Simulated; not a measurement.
# W2Br: one candidate structure, part 3 of 3

Aim: relax W2Br from this start, Fe2P type (P-62m, No. 189), and see where it ends.

DFT PBE, scalar-relativistic, plane waves, PAW. Earlier steps stand in the parts before.

### 4 Relaxing cell and atoms

input.yaml

```yaml
crystal:
  lattice:
    - [6.3926644001, 0.0, 0.0]
    - [-3.1963322001, 5.5362097684, 0.0]
    - [0.0, 0.0, 4.2717626115]
  atoms:
    - { symbol: W, position: [0.2612394069, 0.0, 0.0] }
    - { symbol: W, position: [0.7387605931, 0.7387605931, 0.0] }
    - { symbol: W, position: [0.0, 0.2612394069, 0.0] }
    - { symbol: W, position: [0.6043748112, 0.0, 0.5] }
    - { symbol: W, position: [0.3956251888, 0.3956251888, 0.5] }
    - { symbol: W, position: [0.0, 0.6043748112, 0.5] }
    - { symbol: Br, position: [0.3333333333, 0.6666666667, 0.0] }
    - { symbol: Br, position: [0.6666666667, 0.3333333333, 0.0] }
    - { symbol: Br, position: [0.0, 0.0, 0.5] }
basis:
  ecutwfc: 420
kpoints:
  mp_grid: { grid: [6, 6, 10] }
hamiltonian:
  xc: pbe
scf:
  occupations: { method: gaussian, width: 0.1 }
output:
  forces: true
  stress: true
  eigenvalues: true
  write_density: true
  write_potential: true
  elf: true
  volumetric_format: npy
relax:
  adjacent_minimum: "off"
  f_tol: 0.01
  max_steps: 80
  cell: { stress_tol: 0.05 }
```

Command:

```console
dft run input.yaml --threads 1 --pin off --max-ram 2560MiB --backend cpu --events-out ev --progress --plain --runs-dir out
```

The program printed:

```text
Warning: RAYON_NUM_THREADS=1 ignored (pool sized by the plan → 1); use --threads N
Engine: dft, aarch64-unknown-linux-gnu
Pseudopotentials: kind: paw
Pseudopotential: W, paw, valence charge 14, recommended cutoff 420 eV (normal), W.paw
Pseudopotential: Br, paw, valence charge 7, recommended cutoff 420 eV (normal), Br.paw
Functional definition: PBE
  parameter kappa = 0.804
  parameter beta = 0.06672455060314922
  exchange = pbe_x(kappa = kappa, mu = beta*pi^2/3)
  correlation = pbe_c(beta = beta)
Crystal: 9 atoms, lattice volume = 151.183 Å³
Basis set: ecut = 420 eV, 2943 PW (Γ), exchange–correlation on 90×90×60 points (8 copies of the dense FFT grid, shifted against one another)
Bands: 63, of which v1, the nominal top of the filled ones, is band 53 counted from 1 (52 counted from 0)
Symmetry: 12 space group operations
Space group: P-62m (ITA 189), of the structure as read, at distance tolerance 5.3e-5 Å
k-points: 42 of 360 (time reversal used)
Non-local potential: W, projectors of the file, l = 0: 3, l = 1: 2, l = 2: 2, l = 3: 1
Non-local potential: Br, projectors of the file, l = 0: 2, l = 1: 2, l = 2: 2
PAW form: soft (Blöchl's): semilocal exchange-correlation on the pseudo side does not see the compensation charge
PAW one-centre angular grid: W, 590 points (default); XC on 64 Gauss nodes
PAW one-centre angular grid: Br, 110 points (default); XC on 64 Gauss nodes
Initial density: superposition of atomic densities (neutral atoms: chi_scale 0, normalization atom), corrected by the library's trained network
Initial wavefunctions: pseudopotential atomic-orbital guess
Functional: x = pbe(κ = 0.804, μ = 0.2195149727645171), c = pbe(β = 0.06672455060314922)
SCF iter   1: F=—  HF=-70643.903748 eV  |F-HF|=—  |Δ(HF+E_count)|=         —  Δρ=9.97e-3  dr2=1.81e-1  ethr=1.77e-3  ⟨swp⟩=6.8  Hψ=11347  notcnv=0
preconditioner: auto → Kerker (q_TF=auto, 2.567 Å⁻¹)  [metal: Δε(μ)=0.016 eV  Ē_g=7.196 eV  σ=0.100 eV  W_gap=0.09  n_scr=44 (ndim 8)  ℏωp=22.8 eV  f_vac=0.000  D(μ)=7.54/eV (n_scr^D=70)]
SCF iter   2: F=—  HF=-70643.888054 eV  |F-HF|=—  |Δ(HF+E_count)|=   1.57e-2  Δρ=5.65e-3  dr2=5.92e-2  ethr=1.72e-4  ⟨swp⟩=2.0  Hψ=3442  notcnv=0
SCF iter   3: F=—  HF=-70643.879795 eV  |F-HF|=—  |Δ(HF+E_count)|=   8.26e-3  Δρ=8.14e-4  dr2=1.67e-3  ethr=5.64e-5  ⟨swp⟩=2.0  Hψ=3503  notcnv=0
SCF iter   4: F=—  HF=-70643.879548 eV  |F-HF|=—  |Δ(HF+E_count)|=   2.47e-4  Δρ=2.01e-4  dr2=1.01e-4  ethr=1.59e-6  ⟨swp⟩=2.0  Hψ=3640  notcnv=0
SCF iter   5: F=—  HF=-70643.879533 eV  |F-HF|=—  |Δ(HF+E_count)|=   1.52e-5  Δρ=6.59e-5  dr2=7.71e-6  ethr=9.63e-8  ⟨swp⟩=2.0  Hψ=3759  notcnv=0
SCF iter   6: F=—  HF=-70643.879504 eV  |F-HF|=—  |Δ(HF+E_count)|=   2.88e-5  Δρ=1.24e-5  dr2=2.64e-7  ethr=7.35e-9  ⟨swp⟩=2.0  Hψ=3632  notcnv=0
SCF iter   7: F=-70643.879504 eV  HF=-70643.879504 eV  |F-HF|=4.18e-9  |Δ(HF+E_count)|=   5.86e-9  Δρ=2.40e-6  dr2=1.05e-8  ethr=9.52e-11  ⟨swp⟩=16.5  Hψ=21274  notcnv=0
SCF 1 converged in 7 iterations: F = -70643.879504 eV  dr2 = 1.05e-8
relax step   1: F+E_penalty+E_count = -70643.87950397 eV  Δ(F+E_penalty+E_count) = +0.000e0 eV  max|allowed force component| = 3.990e-2 eV/Å  Δτ_max = 0.0000 Å  P = +0.296 GPa  Ω = 151.183 Å³  (7 SCF iters, dr2 threshold 1.00e-7 eV, accepted)
Crystal: 9 atoms, lattice volume = 152.490 Å³
Basis set: ecut = 420 eV, 2955 PW (Γ), exchange–correlation on 90×90×60 points (8 copies of the dense FFT grid, shifted against one another)
Initial density: handed on by an earlier stage of this run
Initial wavefunctions: those handed on with the density
iter 1 solved again at ethr=5.02e-6 eV; its pass at ethr=3.10e-3 eV (dr2=5.27e-3 eV) is discarded
SCF iter   1: F=—  HF=-70643.877374 eV  |F-HF|=—  |Δ(HF+E_count)|=         —  Δρ=1.57e-3  dr2=5.00e-3  ethr=5.02e-6  ⟨swp⟩=2.0  Hψ=14210  notcnv=0
preconditioner: auto → Kerker (q_TF=auto, 2.564 Å⁻¹)  [metal: Δε(μ)=0.005 eV  Ē_g=7.144 eV  σ=0.100 eV  W_gap=0.03  n_scr=44 (ndim 8)  ℏωp=22.7 eV  f_vac=0.000  D(μ)=7.64/eV (n_scr^D=70)]
SCF iter   2: F=—  HF=-70643.876391 eV  |F-HF|=—  |Δ(HF+E_count)|=   9.83e-4  Δρ=9.19e-4  dr2=1.83e-3  ethr=4.76e-6  ⟨swp⟩=1.1  Hψ=2649  notcnv=0
SCF iter   3: F=—  HF=-70643.875857 eV  |F-HF|=—  |Δ(HF+E_count)|=   5.33e-4  Δρ=1.59e-4  dr2=3.63e-5  ethr=1.74e-6  ⟨swp⟩=2.0  Hψ=3721  notcnv=0
SCF iter   4: F=—  HF=-70643.875808 eV  |F-HF|=—  |Δ(HF+E_count)|=   4.92e-5  Δρ=3.76e-5  dr2=3.80e-6  ethr=3.46e-8  ⟨swp⟩=2.3  Hψ=4109  notcnv=0
iter 5 did not close the SCF: its close was put off for the readings that it lacked (scf_convergence_deferred on its scf_iter line)
SCF iter   5: F=-70643.875807 eV  HF=-70643.875807 eV  |F-HF|=6.88e-8  |Δ(HF+E_count)|=   8.70e-7  Δρ=9.34e-6  dr2=1.58e-7  ethr=3.62e-9  ⟨swp⟩=2.0  Hψ=3750  notcnv=0
SCF iter   6: F=-70643.875807 eV  HF=-70643.875807 eV  |F-HF|=2.53e-9  |Δ(HF+E_count)|=   1.89e-8  Δρ=2.01e-6  dr2=6.91e-9  ethr=1.50e-10  ⟨swp⟩=9.3  Hψ=18982  notcnv=0
SCF 2 converged in 6 iterations: F = -70643.875807 eV  dr2 = 6.91e-9
relax step   2: F+E_penalty+E_count = -70643.87580703 eV  Δ(F+E_penalty+E_count) = +3.697e-3 eV  max|allowed force component| = 1.210e-2 eV/Å  Δτ_max = 0.0037 Å  P = -0.954 GPa  Ω = 152.490 Å³  energy of the carried Pulay correction = -3.772e-4 eV  (6 SCF iters, dr2 threshold 9.00e-7 eV, rejected (line search))
Crystal: 9 atoms, lattice volume = 151.656 Å³
iter 1 solved again at ethr=1.65e-6 eV; its pass at ethr=3.10e-3 eV (dr2=1.74e-3 eV) is discarded
SCF iter   1: F=—  HF=-70643.883066 eV  |F-HF|=—  |Δ(HF+E_count)|=         —  Δρ=9.30e-4  dr2=1.81e-3  ethr=1.65e-6  ⟨swp⟩=3.0  Hψ=13599  notcnv=0
preconditioner: auto → Kerker (q_TF=auto, 2.566 Å⁻¹)  [metal: Δε(μ)=0.003 eV  Ē_g=7.166 eV  σ=0.100 eV  W_gap=0.02  n_scr=44 (ndim 8)  ℏωp=22.8 eV  f_vac=0.000  D(μ)=7.73/eV (n_scr^D=70)]
SCF iter   2: F=—  HF=-70643.882709 eV  |F-HF|=—  |Δ(HF+E_count)|=   3.57e-4  Δρ=5.35e-4  dr2=6.41e-4  ethr=1.65e-6  ⟨swp⟩=1.1  Hψ=2651  notcnv=0
SCF iter   3: F=—  HF=-70643.882515 eV  |F-HF|=—  |Δ(HF+E_count)|=   1.93e-4  Δρ=9.27e-5  dr2=1.30e-5  ethr=6.10e-7  ⟨swp⟩=2.0  Hψ=3721  notcnv=0
SCF iter   4: F=—  HF=-70643.882474 eV  |F-HF|=—  |Δ(HF+E_count)|=   4.10e-5  Δρ=1.84e-5  dr2=8.73e-7  ethr=1.24e-8  ⟨swp⟩=2.1  Hψ=3850  notcnv=0
SCF iter   5: F=—  HF=-70643.882452 eV  |F-HF|=—  |Δ(HF+E_count)|=   2.27e-5  Δρ=5.34e-6  dr2=5.26e-8  ethr=8.31e-10  ⟨swp⟩=2.2  Hψ=4126  notcnv=0
SCF iter   6: F=—  HF=-70643.882452 eV  |F-HF|=—  |Δ(HF+E_count)|=   6.08e-9  Δρ=1.01e-6  dr2=1.72e-9  ethr=5.01e-11  ⟨swp⟩=2.7  Hψ=3821  notcnv=0
SCF iter   7: F=-70643.882452 eV  HF=-70643.882452 eV  |F-HF|=5.82e-11  |Δ(HF+E_count)|=  1.16e-10  Δρ=1.75e-7  dr2=5.31e-11  ethr=1.00e-12  ⟨swp⟩=7.3  Hψ=15985  notcnv=0
the search or the solves at the SCF's close seem to have found levels that the self-consistency loop had missed (the run counts 1). By its estimate they hold under 1e-12 electrons; where the run keeps them, the occupations were computed again with them
SCF 3 converged in 7 iterations: F = -70643.882452 eV  dr2 = 5.31e-11
relax step   3: F+E_penalty+E_count = -70643.88245159 eV  Δ(F+E_penalty+E_count) = -2.948e-3 eV  max|allowed force component| = 2.107e-2 eV/Å  Δτ_max = 0.0012 Å  P = -0.133 GPa  Ω = 151.656 Å³  energy of the carried Pulay correction = -1.371e-4 eV  (7 SCF iters, accepted)
[... 11 lines left out ...]
relax step   4: F+E_penalty+E_count = -70643.88213322 eV  Δ(F+E_penalty+E_count) = +3.184e-4 eV  max|allowed force component| = 7.432e-2 eV/Å  Δτ_max = 0.0048 Å  P = -0.036 GPa  Ω = 151.631 Å³  energy of the carried Pulay correction = -1.297e-4 eV  (6 SCF iters, dr2 threshold 6.86e-8 eV, rejected (line search))
[... 11 lines left out ...]
relax step   5: F+E_penalty+E_count = -70643.88260406 eV  Δ(F+E_penalty+E_count) = -1.525e-4 eV  max|allowed force component| = 4.004e-4 eV/Å  Δτ_max = 0.0022 Å  P = +0.004 GPa  Ω = 151.572 Å³  energy of the carried Pulay correction = -1.126e-4 eV  (7 SCF iters, accepted)
Initial wavefunctions: pseudopotential atomic-orbital guess (no wavefunctions were taken with the density)
iter 1 solved again at ethr=2.74e-7 eV; its pass at ethr=3.10e-3 eV (dr2=2.88e-4 eV) is discarded
SCF iter   1: F=—  HF=-70643.882735 eV  |F-HF|=—  |Δ(HF+E_count)|=         —  Δρ=3.38e-5  dr2=5.37e-8  ethr=2.74e-7  ⟨swp⟩=4.0  Hψ=18994  notcnv=0
eigensolver tolerance schedule: the retry pair's looser diagonalisation over-reported the residual by 5364.33 of it (diagonalisation noise at 0.90 of the residual, at the tolerance the schedule requests for it); recorded, not acted on — ethr = c·dr2/N_el stays at c = 1.0e-1
preconditioner: auto → Kerker (q_TF=auto, 2.566 Å⁻¹)  [metal: Δε(μ)=0.004 eV  Ē_g=7.171 eV  σ=0.100 eV  W_gap=0.02  n_scr=44 (ndim 8)  ℏωp=22.8 eV  f_vac=0.000  D(μ)=7.71/eV (n_scr^D=70)]
SCF iter   2: F=—  HF=-70643.882703 eV  |F-HF|=—  |Δ(HF+E_count)|=   3.20e-5  Δρ=1.72e-5  dr2=1.40e-8  ethr=5.11e-11  ⟨swp⟩=4.4  Hψ=6562  notcnv=0
SCF iter   3: F=—  HF=-70643.882704 eV  |F-HF|=—  |Δ(HF+E_count)|=   1.02e-6  Δρ=1.33e-6  dr2=3.11e-10  ethr=1.33e-11  ⟨swp⟩=2.9  Hψ=4048  notcnv=0
iter 4 did not close the SCF: its close was put off for the readings that it lacked (scf_convergence_deferred on its scf_iter line)
SCF iter   4: F=-70643.882704 eV  HF=-70643.882704 eV  |F-HF|=0.00e0  |Δ(HF+E_count)|=   5.01e-9  Δρ=2.30e-7  dr2=5.13e-11  ethr=1.00e-12  ⟨swp⟩=1.6  Hψ=2745  notcnv=0
iter 5 did not close the SCF: its close was put off for the readings that it lacked (scf_convergence_deferred on its scf_iter line)
SCF iter   5: F=-70643.882704 eV  HF=-70643.882704 eV  |F-HF|=1.46e-11  |Δ(HF+E_count)|=  1.46e-11  Δρ=4.12e-8  dr2=2.13e-12  ethr=1.00e-12  ⟨swp⟩=1.2  Hψ=2656  notcnv=0
iter 6 did not close the SCF: its close was put off for the readings that it lacked (scf_convergence_deferred on its scf_iter line)
SCF iter   6: F=-70643.882704 eV  HF=-70643.882704 eV  |F-HF|=1.46e-11  |Δ(HF+E_count)|=  1.46e-11  Δρ=1.04e-8  dr2=1.46e-13  ethr=1.00e-12  ⟨swp⟩=1.2  Hψ=2655  notcnv=0
iter 7 did not close the SCF: its close was put off for the readings that it lacked (scf_convergence_deferred on its scf_iter line)
SCF iter   7: F=-70643.882704 eV  HF=-70643.882704 eV  |F-HF|=0.00e0  |Δ(HF+E_count)|=    0.00e0  Δρ=1.81e-9  dr2=2.78e-15  ethr=1.00e-12  ⟨swp⟩=1.3  Hψ=2665  notcnv=0
SCF iter   8: F=-70643.882704 eV  HF=-70643.882704 eV  |F-HF|=0.00e0  |Δ(HF+E_count)|=  1.46e-11  Δρ=6.48e-10  dr2=3.15e-16  ethr=1.00e-12  ⟨swp⟩=4.7  Hψ=8840  notcnv=0
SCF 6 converged in 8 iterations: F = -70643.882704 eV  dr2 = 3.15e-16
relax step   6: F+E_penalty+E_count = -70643.88270408 eV  Δ(F+E_penalty+E_count) = -1.000e-4 eV  max|allowed force component| = 3.850e-4 eV/Å  Δτ_max = 0.0000 Å  P = +0.004 GPa  Ω = 151.572 Å³  stress off target by 5.39e-3 GPa  SCF on the basis re-selected at this cell (its energy is not comparable with the rows above)  (8 SCF iters)
basis re-selected at this cell: Δ(F+E_penalty+E_count) = -1.000e-4 eV, ΔP = -0.000 GPa vs the last step (what re-selecting the basis moved, of the pressure what is left beyond the Pulay correction that the steps carried, after the strain that the cell walked since its last selection, with what the two solves' SCF thresholds leave and, on support functions, any second-order correction that the steps lacked; it is no measure of the basis error at this ecutwfc). This SCF's stress stands 5.39e-3 GPa from its target on what of the cell is left free (relax.cell.stress_tol is 5.00e-2 GPa) and its largest allowed force component is 3.85e-4 eV/Å (relax.f_tol is 1.00e-2 eV/Å): within both
SCF converged after 8 iterations
Free energy (F): -70643.882704 eV
Harris-Foulkes:  -70643.882704 eV  (|F-HF|=0.00e0)
Internal energy: -70643.844155 eV  (E = F + TS)
E sigma→0 (E₀):  -70643.863429 eV
Entropy (-TS):   -0.038549 eV (-4.283 meV/atom)
Fermi energy:    18.558391 eV
--- Per-component energies (eV) ---
  E_band       = -635.706238
  E_kinetic    = 3108.443693
  E_local      = -4854.391043  (includes V_loc(G=0)·N_el)
  E_nonlocal   = 223.680461
  E_hartree    = 1708.658490
  E_xc         = -2390.719209
  E_vxc        = -1739.984528  (∫ρ·V_xc dr)
  E_paw        = -58120.420441  (= ΣΔE_a)
  E_vpaw       = -790.771469  (= ΣTr[D̂ρ^β])
  E_aug_tail   = -0.000332  (compensation charges beyond the density's cutoff)
  E_ewald      = -10319.095774
  E_smearing   = -0.038549  (= −TS)
  E_closure    = -0.000000  (closes the sum)
  Σ components = -70643.882704   (vs F -70643.882704, Δ=0.00e0)
--- Forces (eV/Å), atoms counted from 1 ---
  atom   1  W      0.00038501     0.00000000     0.00000000
  atom   2  W     -0.00019251    -0.00033343     0.00000000
  atom   3  W     -0.00019251     0.00033343     0.00000000
  atom   4  W      0.00008394     0.00000000     0.00000000
  atom   5  W     -0.00004197    -0.00007269     0.00000000
  atom   6  W     -0.00004197     0.00007269     0.00000000
  atom   7  Br     0.00000000    -0.00000000     0.00000000
  atom   8  Br    -0.00000000     0.00000000     0.00000000
  atom   9  Br     0.00000000     0.00000000     0.00000000
  max |Σ_I F_I| component: 9.27e-18 eV/Å
--- Stress (GPa, compression-positive) ---
        0.005387      -0.000000       0.000000
       -0.000000       0.005387       0.000000
        0.000000       0.000000       0.001251
  P = ⅓ Tr σ = 0.0040 GPa (0.040 kbar)
--- Band table (eV; the first three rows and the last of 42) ---
  k-point 0: bands = ["-55.5824", "-55.5767", "-55.5767", "-55.2930", "-55.2712", "-55.2712", "-20.0015", "-19.9182", "-19.9182", "-19.9152", "-19.8715", "-19.7942", "-19.7942", "-19.7622", "-19.7371", "-19.7371", "-19.7132", "-19.7132", "-19.5483", "-19.5219", "-19.5219", "-19.4941", "-19.4941", "-19.4522", "-0.7913", "-0.2168", "0.0868", "9.9653", "9.9653", "10.1722", "10.2808", "10.2808", "10.9460", "11.1878", "11.1878", "11.7879", "13.9468", "14.9478", "15.0975", "15.0975", "15.6060", "15.6060", "15.7806", "15.7806", "16.3728", "16.6956", "16.6956", "17.8563", "17.8563", "18.1582", "18.2872", "18.5499", "18.5499", "19.2960", "19.7758", "20.0464", "20.1156", "20.1156", "20.4065", "20.4065", "21.0909", "21.0909", "21.1401"]
  k-point 1: bands = ["-55.5823", "-55.5767", "-55.5767", "-55.2931", "-55.2711", "-55.2711", "-19.9983", "-19.9218", "-19.9218", "-19.9117", "-19.8620", "-19.8079", "-19.8079", "-19.7686", "-19.7594", "-19.7594", "-19.6792", "-19.6792", "-19.5519", "-19.5182", "-19.5182", "-19.4929", "-19.4929", "-19.4610", "-0.7634", "-0.2157", "0.0823", "10.0086", "10.0086", "10.0991", "10.3100", "10.3100", "10.9642", "11.1562", "11.1562", "11.4808", "14.2930", "15.0849", "15.0849", "15.1490", "15.3539", "15.3539", "16.0325", "16.0325", "16.3394", "16.8535", "16.8535", "17.6699", "17.6699", "18.0539", "18.3188", "18.5677", "18.5677", "19.2706", "19.9886", "20.1157", "20.1157", "20.2072", "20.4517", "20.4517", "20.6637", "20.8008", "21.1354"]
  k-point 2: bands = ["-55.5820", "-55.5767", "-55.5767", "-55.2934", "-55.2711", "-55.2711", "-19.9876", "-19.9311", "-19.9311", "-19.9020", "-19.8429", "-19.8429", "-19.8367", "-19.7859", "-19.7694", "-19.7694", "-19.6387", "-19.6387", "-19.5616", "-19.5121", "-19.5121", "-19.4868", "-19.4868", "-19.4857", "-0.6869", "-0.2155", "0.0706", "9.9278", "10.1244", "10.1244", "10.3880", "10.3880", "10.8970", "11.0118", "11.0760", "11.0760", "14.9477", "14.9963", "14.9963", "15.1743", "15.1743", "15.7648", "16.2765", "16.3267", "16.3267", "17.0976", "17.0976", "17.3849", "17.3849", "17.8826", "18.2876", "18.5781", "18.5781", "19.1441", "19.9005", "20.0849", "20.0849", "20.1924", "20.4738", "20.5141", "20.5141", "20.6420", "21.2205"]
  k-point 41: bands = ["-55.5789", "-55.5789", "-55.5767", "-55.2940", "-55.2712", "-55.2712", "-19.9763", "-19.9385", "-19.9100", "-19.9100", "-19.8884", "-19.8884", "-19.8186", "-19.8186", "-19.7760", "-19.6904", "-19.6657", "-19.6657", "-19.5661", "-19.4958", "-19.4937", "-19.4937", "-19.4750", "-19.4750", "-0.4135", "-0.0956", "-0.0956", "8.8607", "9.8377", "9.8377", "10.5679", "10.5679", "10.7316", "10.9292", "10.9292", "11.3522", "15.2930", "15.7241", "15.8551", "15.8551", "16.0048", "16.0048", "16.2588", "17.0063", "17.0063", "17.2109", "17.2109", "17.4445", "17.5711", "17.9376", "17.9376", "18.5878", "18.5878", "19.0703", "19.7418", "19.7418", "19.8736", "20.0207", "20.0207", "20.5174", "20.6347", "20.7788", "21.2696"]
--- Relaxed structure (5 steps of the walk, 3 accepted, 1 SCFs on fresh bases) ---
  F+E_penalty+E_count = -70643.88270408 eV   max|allowed force component| = 3.850e-4 eV/Å   (the final SCF, on the basis selected at the relaxed cell)
  cell:  # Å, volume = 151.5716 Å³
    - [6.384657620297686, 2.8831116393211836e-11, 0.0]
    - [-3.1923288101738114, 5.52927569362928, 0.0]
    - [0.0, 0.0, 4.293503973831776]
  atoms:
    - { symbol: W, position: [0.2612082632349612, -1.7677945260283372e-20, 0.0] }
    - { symbol: W, position: [0.7387917367650385, 0.7387917367650385, 0.0] }
    - { symbol: W, position: [-2.7755575615628914e-17, 0.2612082632349612, 0.0] }
    - { symbol: W, position: [0.6049024505192472, -2.451387711598544e-21, 0.5] }
    - { symbol: W, position: [0.3950975494807527, 0.39509754948075276, 0.5] }
    - { symbol: W, position: [0.0, 0.6049024505192474, 0.5] }
    - { symbol: Br, position: [0.3333333333333332, 0.6666666666666666, 0.0] }
    - { symbol: Br, position: [0.6666666666666667, 0.3333333333333333, 0.0] }
    - { symbol: Br, position: [-4.9350158008915715e-21, -1.7407853111662097e-20, 0.5] }
```

Run time: 4.9 min. Hardware: 1 thread of Arm Neoverse V2, shared host; peak memory 0.56 GiB.

The steps of the relaxation:

| step | energy from step 1 (eV/cell) | largest force component (eV/Å) | pressure (GPa) | volume (Å³) |
| --- | --- | --- | --- | --- |
| 1 | 0.0000 | 0.0399 | 0.30 | 151.18 |
| 2 | 0.0037 | 0.0121 | -0.95 | 152.49 |
| 3 | -0.0029 | 0.0211 | -0.13 | 151.66 |
| 4 | -0.0026 | 0.0743 | -0.04 | 151.63 |
| 5 | -0.0031 | 0.0004 | 0.00 | 151.57 |
| 6 | -0.0032 | 0.0004 | 0.00 | 151.57 |

Step 1 is the start. Step 6 repeats the geometry before it on a plane-wave basis chosen anew for that cell, so its energy need not be comparable with the rows above. Steps 2, 4 were tried and not accepted.

|  | before | after | change |
| --- | --- | --- | --- |
| a (Å) | 6.393 | 6.385 | -0.1 % |
| b (Å) | 6.393 | 6.385 | -0.1 % |
| c (Å) | 4.272 | 4.294 | +0.5 % |
| volume (Å³/atom) | 16.80 | 16.84 | +0.3 % |
| shortest distance (Å) | 2.395 | 2.392 | -0.1 % |
| space group (0.01 Å) | P-62m | P-62m | same |

The run keeps the 12 symmetry operations of the start, so it could not have lowered the symmetry.

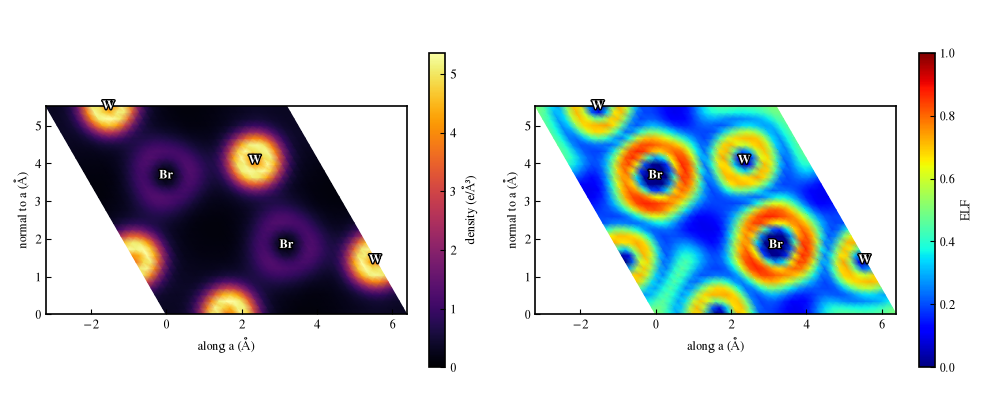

Density (left) and ELF (right) in a lattice plane of the grid's cell (edges 6.38 and 6.38 Å, at 0.000 of the third edge), which holds W and Br. Only atoms in the plane are labelled. Both are smooth fields of the valence electrons: close to the nuclei they are not physical.

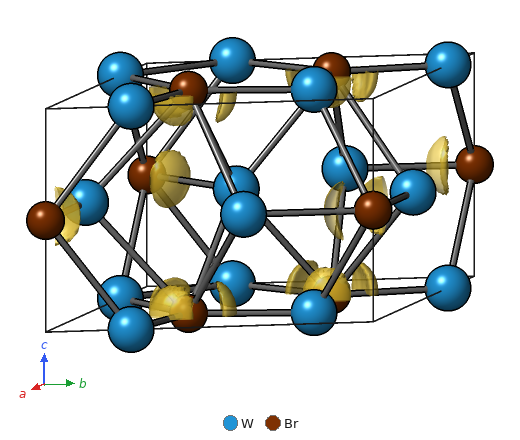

Surface of ELF = 0.82, drawn in one cell.

The highest ELF values outside the cores: 0.88 in the shell around Br, 0.8 Å from Br; 0.88 on the Br–W line, 0.8 Å from Br; 0.55 on the W–W line, 1.5 Å from W.

### 5 Results

What follows sums up all 3 parts. Changes of volume or cell count from the first structure of part 1.

Formation energies count from the elements, computed with the same settings in runs not shown here.

| quantity | value |
| --- | --- |
| cell | a = 6.385 Å, b = 6.385 Å, c = 4.294 Å, α = 90.00°, β = 90.00°, γ = 120.00° |
| space group | P-62m (No. 189) |
| volume | 16.84 Å³/atom |
| gap on the mesh | none (metal) |
| formation energy from the elements | +1.626 eV/atom |

The space group stayed P-62m, and from the first guess the volume went from 17.77 to 16.84 Å³/atom. The formation energy of +1.63 eV/atom is positive, so the elements lie lower than this structure; another structure of the compound can lie lower. Spin-orbit coupling is left out for W. The final runs have no spin polarisation, so no magnetic state was tried and one may lie lower.
